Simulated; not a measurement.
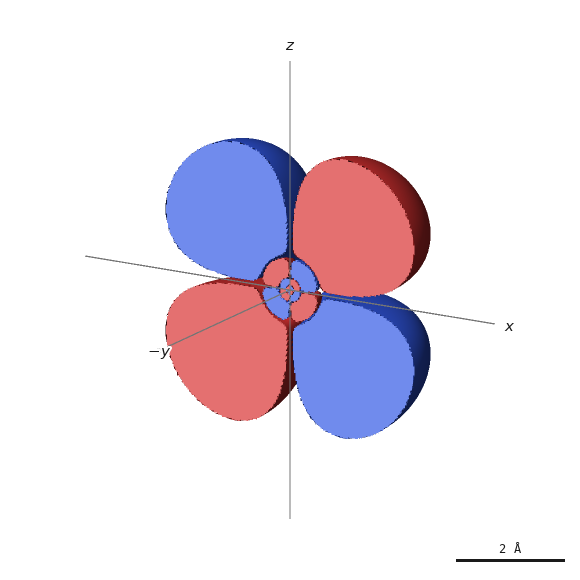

The 6d(xz) orbital. The surface of constant |ψ| that holds about 95 % of the electron is drawn, red where ψ is positive and blue where it is negative, with the half in front of the xz plane cut away and the cut face painted. The radial function comes from the spherical calculation and is multiplied by a real spherical harmonic; the overall sign is chosen so that the largest lobe of P(r) is positive; at the scalar-relativistic level it is the large component. It has the nodal planes xy and yz and 3 radial nodes, at r = 0.165, 0.449 and 1.22 bohr; only the outer 2 can be made out at this scale. The outermost maximum of P² lies at 2.68 bohr, ⟨r⟩ = 3.14 bohr, 90 % of the charge lies within 4.65 bohr, and the eigenvalue is −11.8 eV (the orbital is empty).

# Ra²⁺: atomic calculation

System: the Ra²⁺ ion in the configuration [Rn].
Method: scalar-relativistic Kohn-Sham, LDA (Slater exchange, Perdew-Wang correlation), spin-unpolarised, spherical densities, finite nucleus (the in-house radial solver).

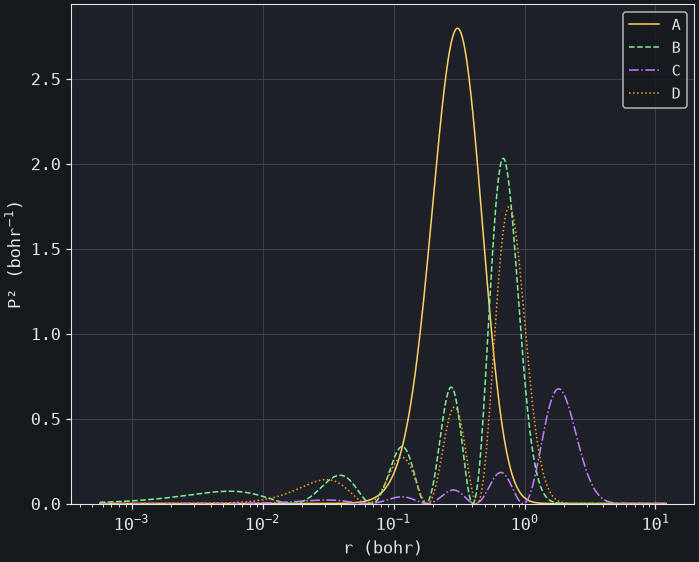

The radial probability densities P² of 5s, 6p, 5p and 4f. A is 4f; B is 5s; C is 6p; D is 5p. 4f: outer maximum at 0.308 bohr, ⟨r⟩ = 0.388 bohr, 0 nodes, eigenvalue −285.4 eV; 5s: outer maximum at 0.688 bohr, ⟨r⟩ = 0.731 bohr, 4 nodes, eigenvalue −254.8 eV; 5p: outer maximum at 0.765 bohr, ⟨r⟩ = 0.825 bohr, 3 nodes, eigenvalue −172.2 eV; 6p: outer maximum at 1.82 bohr, ⟨r⟩ = 2.06 bohr, 4 nodes, eigenvalue −28.9 eV.

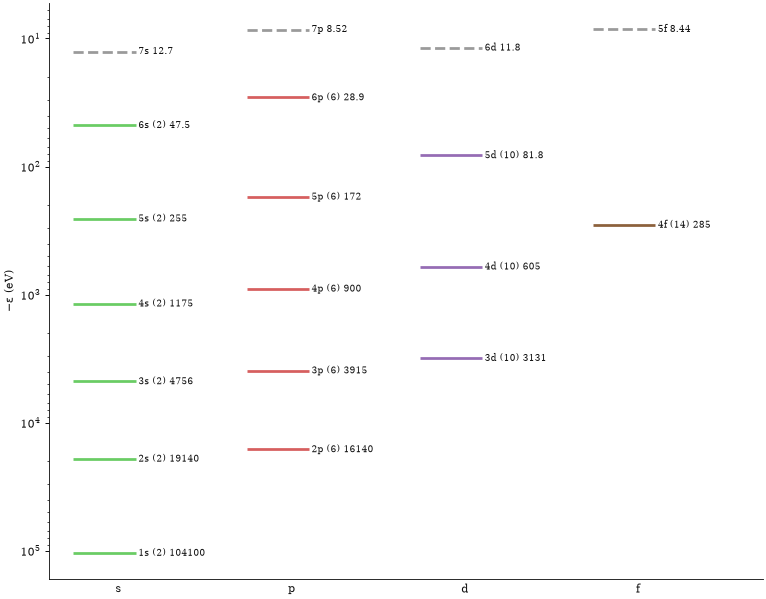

The occupied levels and a few empty ones, on a logarithmic scale of binding energy, are drawn (occupations in brackets, empty levels dashed). The highest occupied level is 6p at −28.9 eV. The highest 4 occupied levels, from the top down, are 6p (−28.9 eV), 6s (−47.5 eV), 5d (−81.8 eV), 5p (−172.2 eV). The lowest empty level drawn is 7s at −12.7 eV.

These pictures come from the run below.

**Input**
```
Z 88
configuration [Rn] 7s0 5f0 6d0 7p0
relativity scalar-relativistic
functional lda,pw
spin unpolarised
nucleus finite rms 5.7211 fm
c 137.035999084
```

Energies in input and log are in hartree, lengths in bohr (the nuclear radius in fm).

**The program's output**
```
1s      1   2.0000       -3823.92308498
2s      1   2.0000        -703.26905983
2p      1   6.0000        -593.23308962
3s      1   2.0000        -174.79346078
3p      1   6.0000        -143.86570735
3d      1  10.0000        -115.04728831
4s      1   2.0000         -43.19650421
4p      1   6.0000         -33.06910636
4d      1  10.0000         -22.22141559
4f      1  14.0000         -10.48831088
5s      1   2.0000          -9.36381926
5p      1   6.0000          -6.32652455
5d      1  10.0000          -3.00510362
6s      1   2.0000          -1.74608532
6p      1   6.0000          -1.06093467
7s      1   0.0000          -0.46499425
5f      1   0.0000          -0.31032884
6d      1   0.0000          -0.43374454
7p      1   0.0000          -0.31312397
Etot -24949.626547325523
Ekin 28803.811645323538
Encl -62691.189809498544
Eh 9360.91142456876
Exc -423.15980771927036
err 5.510925467621697e-09
it 15
```

**Slater integrals of the outer shells (hartree)**

| integral | value |
| --- | --- |
| F0(6p,6p) | 0.4373 |
| F2(6p,6p) | 0.2391 |
| F0(6p,6s) | 0.4783 |
| G1(6p,6s) | 0.2985 |
| F0(6p,5d) | 0.5346 |
| F2(6p,5d) | 0.1761 |
| G1(6p,5d) | 0.0563 |
| G3(6p,5d) | 0.0521 |

**Results in brief**

- outcome: converged
- total energy: −24949.6265 hartree
- kinetic energy: 28803.8116 hartree
- electron–nucleus energy: −62691.1898 hartree
- Hartree energy: 9360.9114 hartree
- exchange–correlation energy: −423.159808 hartree
- radius at density 0.001 e/bohr³: 3.92 bohr
- SCF iterations: 15
- hardware: 1 CPU thread, shared host
- wall time: 4.9 s
